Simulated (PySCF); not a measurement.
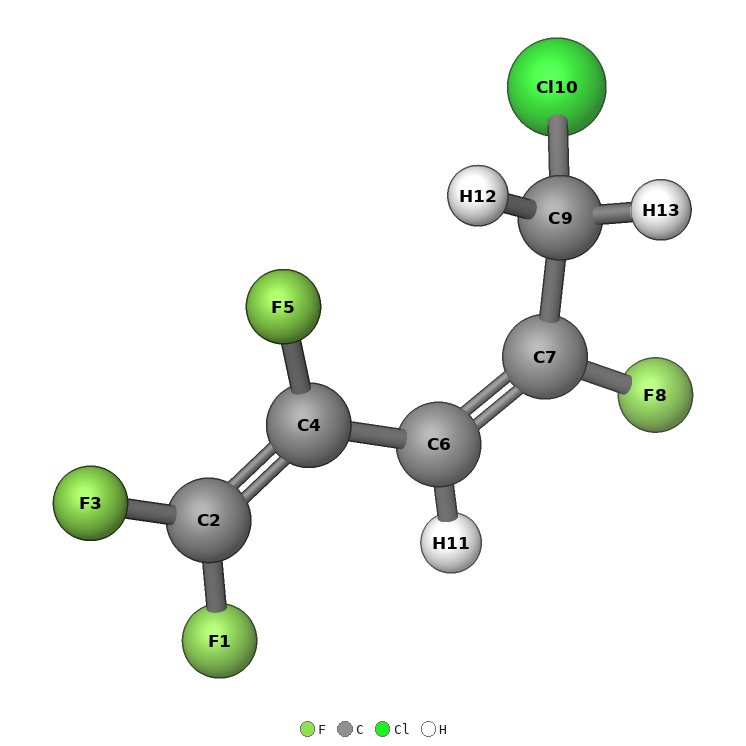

The computed structure is the end point of a PBE0-D3(BJ)/def2-SVP optimisation. No frequency run is at hand to confirm it as a minimum. Method: TDDFT CAM-B3LYP/def2-SVPD, vertical, gas phase, core orbitals frozen in the response (PySCF 2.14.0), and the same with a continuum solvent (IEF-PCM, Bondi radii x 1.2, gas-phase geometry).

How do dipole (D), HOMO–LUMO gap (eV), lowest singlet (eV) change in chloroform (ε = 4.7), methanol (ε = 32.6)?

```csv
medium,dipole (D),HOMO–LUMO gap (eV),lowest singlet (eV)
gas phase,1.76,7.72,5.43
chloroform,2.24,7.72,5.24
methanol,2.45,7.71,5.27
```

Run times: 3 timed runs behind this (TDDFT CAM-B3LYP/def2-SVPD; inputs of 13 atoms) needed 73 to 92 s of wall time each, on one thread (processor not recorded).
